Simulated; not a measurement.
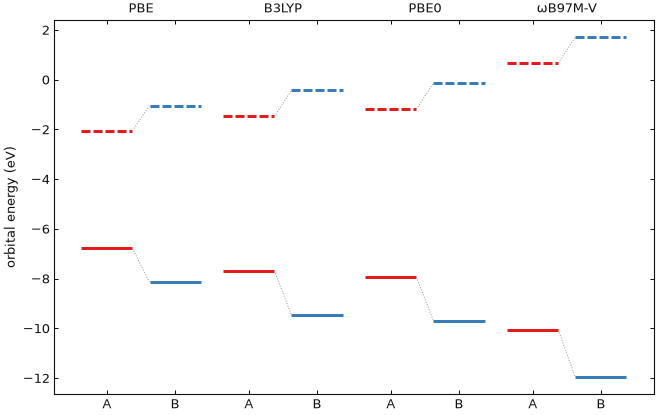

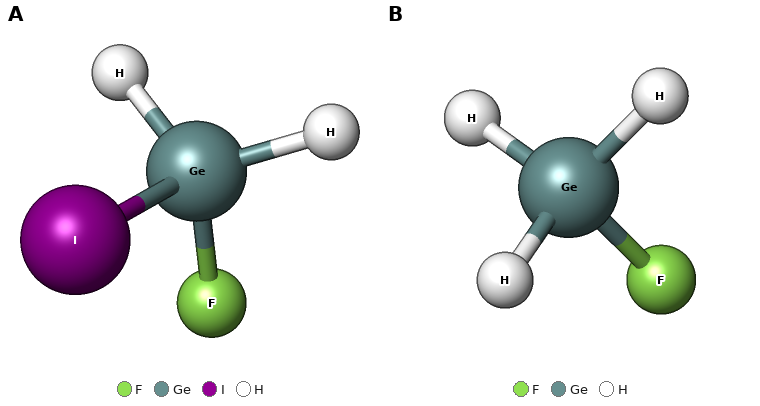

One change: A, GeH₂IF (SMILES [F][GeH2][I]), becomes B, GeH₃F (SMILES [F][GeH3]). I on Ge is replaced by H. HOMO (solid) and LUMO (dashed) computed in def2-TZVPP at PBE0-D4/def2-TZVP geometries, both minima by their frequencies, gas phase. Empty levels above zero depend strongly on the basis.

> What does the change do to HOMO and LUMO?

PBE: the HOMO falls by 1.37 eV, the LUMO rises by 1.01 eV, and the separation goes from 4.73 to 7.10 eV. B3LYP: the HOMO falls by 1.79 eV, the LUMO rises by 1.06 eV, and the separation goes from 6.21 to 9.05 eV. PBE0: the HOMO falls by 1.75 eV, the LUMO rises by 1.05 eV, and the separation goes from 6.75 to 9.55 eV. ωB97M-V: the HOMO falls by 1.91 eV, the LUMO rises by 1.05 eV, and the separation goes from 10.74 to 13.69 eV.

> Do the functionals agree on the effect?

They agree on the direction for both levels; the HOMO shift lies between −1.91 and −1.37 eV and the LUMO shift between 1.01 and 1.06 eV, while the separations themselves differ by up to 6.6 eV between functionals.

Note: core potentials past krypton; spin-orbit coupling is left out, and with I it can shift these values.
